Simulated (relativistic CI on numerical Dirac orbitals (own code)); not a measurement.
Run report: Rh²⁺, relativistic CI calculation

Rh²⁺. Computed at this level: Dirac-Coulomb-Breit CI, KLI orbitals optimised for each configuration, model QED (radiative potential, 1s self-energy scaled to tabulated hydrogen-like ionisation energies), valence Slater integrals scaled by 0.8, multiplet model of core-to-valence dipole absorption in a parametric crystal field (relativistic CI on numerical Dirac orbitals, in-house).

## The input
```
atom Rh  Z=45  charge=2  electrons=43
nucleus A=103  rms_radius_fm=4.4945
hamiltonian dirac-coulomb  breit=on  qed=on  c_scale=1
orbitals kli  potential=per-configuration
slater_scale 0.8
correlation none
mixing on
configurations
  [Kr] 4d7
  [He] 2s2 2p5 3s2 3p6 3d10 4s2 4p6 4d8
end
absorption L2,3 T=300 lorentz=1.6 gauss=0.5
crystal_field Td 10Dq=-15600
```

The program writes its results to a structured record and prints no log; tables and figures of this report are taken from that record.

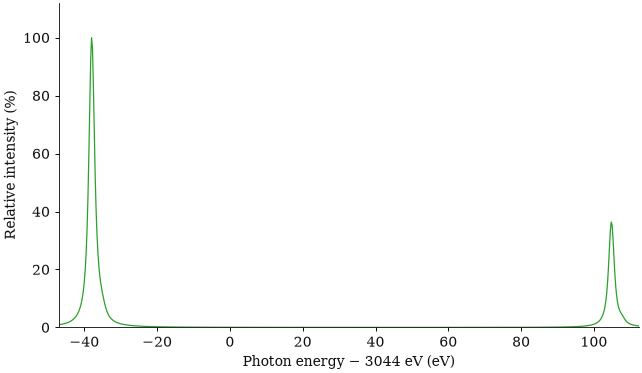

**Figure 1.** L₂,₃ X-ray absorption of Rh III (Rh²⁺), [Kr] 4d⁷, in a field of Td symmetry with 10Dq = −15,600 cm⁻¹. Multiplet model: relativistic Dirac–Coulomb–Breit theory, one configuration a step, Slater integrals scaled by 0.8, 300 K, Voigt broadening (Lorentzian 1.6 eV, Gaussian 0.5 eV full widths), computed with a radial Dirac CI code. The main maxima lie at 3006.0 eV (100) and 3148.8 eV (36), heights in % of the largest; the centroid is at 3043.7 eV. The lower edge holds 0.74 of the intensity (branching ratio, edges parted at 3079 eV), and the core spin-orbit splitting of the orbitals is 147 eV. The ground state has S = 1.50.

## Key numbers

- outcome: converged
- hardware: 1 CPU thread, shared host

## Remarks

Limits: free-ion energies, so absolute edge positions are off by a few eV from solids.
